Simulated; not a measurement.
## TiGe2As4 bilayer, AB: dipole of the cell against applied field, fitted and tested on a withheld row

System: TiGe2As4 bilayer, AB, 8 As, 4 Ge and 2 Ti in the cell. Cell as run: a = 3.746, b = 3.746, c = 40.827 Å, angles 90.0, 90.0, 120.0°, 14 atoms. From the study “TiGe2As4 bilayer (AB) in a perpendicular field”.

Method: plane-wave DFT, PBE-D4, built-in PAW; response to a field along the normal, atoms held. The program's warnings: xc potential rough in thin density. There is no gap over 0.03 eV, with or without the field. The main runs have no spin polarisation; a magnetic state could lie lower and would change these results. Spin-orbit coupling is left out. The outer anions sit over the metal atoms, one of several polytypes of such layers and not the lowest for every compound.

Computed values, one withheld:

| applied field (V/Å) | dipole of the cell (e·Å) |
| --- | --- |
| -0.05 | -0.0849 |
| 0 | -0.0010 |
| 0.05 | 0.0828 |
| 0.1 | ? |
| 0.2 | 0.3345 |
| 0.3 | 0.5023 |

Q: Choose a law, fit it, and give the withheld dipole of the cell (applied field = 0.1 V/Å).

**Law.** In a weak field the induced dipole is proportional to the field, so the points should lie on a straight line whose intercept is the permanent dipole. In symbols, p = c0 + c1 F, with dipole of the cell in e·Å.

**Fit.** Least squares on 5 rows: the means are 0.1 for F and 0.16674 for the value; the sums about the means are Sxx = 0.085 and Sxy = 0.142605. So c1 = Sxy/Sxx = 1.67771 and c0 = 0.16674 − c1 × 0.1 = -0.0010306.

| applied field (V/Å) | computed | fit | computed − fit |
| --- | --- | --- | --- |
| -0.05 | -0.0849 | -0.08492 | 0.00002 |
| 0 | -0.0010 | -0.00103 | 0.00003 |
| 0.05 | 0.0828 | 0.08285 | -0.00005 |
| 0.2 | 0.3345 | 0.33451 | -0.00001 |
| 0.3 | 0.5023 | 0.50228 | 0.00002 |

The slope, 1.68 e Å²/V, is the response of the cell; times 14.40 eV Å it is a polarisability volume α of 24.2 Å³. Over the cell's area of 12.15 Å², 4πα/A = 25 Å, which in a slab model is d (1 − 1/ε).

**Prediction.** At applied field = 0.1 V/Å the law predicts 0.16674 e·Å. The computed value is 0.1667 e·Å, within one unit of its last digit of the prediction. The row lies between fitted rows, so this is an interpolation. The miss is of the size of the rounding of the printed values.

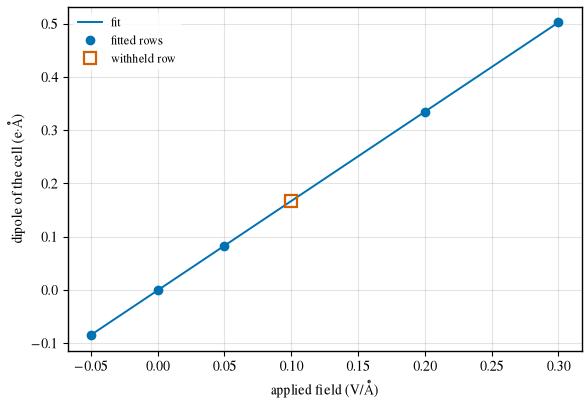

The rows, the fitted law and the withheld row.

Wall times in the study that this comes from, which may hold more runs than are used here (PBE-D4, TiGe2As4, 14 atoms, k-mesh 12×12×1, cutoff 420 eV), all on 4 threads of Arm Neoverse V2, shared host:

| run | runs | wall time |
| --- | --- | --- |
| SCF, bands and DOS | 2 | 2.2 min each |
| SCF and bands | 4 | 1.7 min each |

[Hosts, paths, dates, database ids (printed as entryN), source tags and the programs' standing remarks are cut or masked in the printed files.]

[Maps of the electrostatic potential energy from the program leave out the sawtooth potential of an applied field or a dipole correction, so their vacuum need not be flat; planar profiles and work functions include it.]
